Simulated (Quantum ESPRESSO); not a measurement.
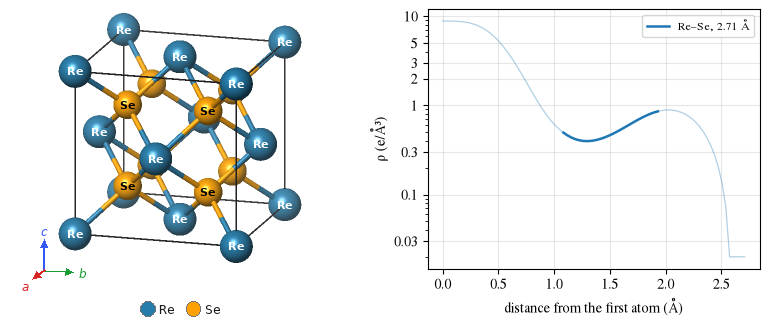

Figure 1: ReSe₂. Valence electron density along straight lines between neighbouring atoms. Thin, pale parts lie inside the atomic spheres. The structure is drawn too.

Space group Fm-3m; a generated structure, not necessarily the stable one; built by placing these elements on a known structure type; computed pressure about −9 GPa in this cell; spin-polarised.

Level of theory: Quantum ESPRESSO Kohn-Sham DFT of a periodic cell, PBE, DFT+U, JTH 2.0 PBE (Quantum ESPRESSO 7.5).

Core electrons are replaced by pseudopotentials, and the valence fields are smoothed inside the atomic spheres.

### What can be read from the curves?

Re–Se (2.71 Å): ρ at the midpoint is about 0.4 e/Å³.

The PBE+U single point behind this (3 atoms in its input) took 42 s on one thread of Arm Neoverse V1. The host was shared, so the time is rough.
